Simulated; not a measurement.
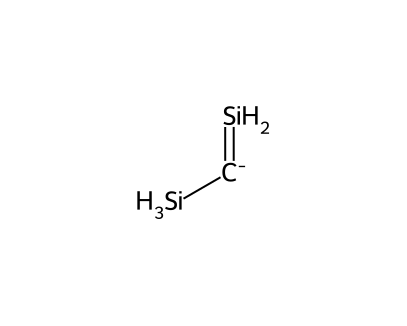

State: charge −1, singlet. Computed geometry: PBE0-D4/def2-TZVPD optimisation. No frequency run is at hand to confirm it as a minimum. Properties computed with RKS PBE0-D4/def2-TZVPPD.

### Give the dispersion correction at this level.

−17.9 kJ/mol.

### Estimate the HOMO energy (Kohn–Sham orbital).

−0.86 eV.

The PBE0-D4/def2-TZVPPD run behind this (8 atoms in its input) needed 4.2 s of wall time on 2 threads of Arm Neoverse V1. The host was shared, and the program was a development build.
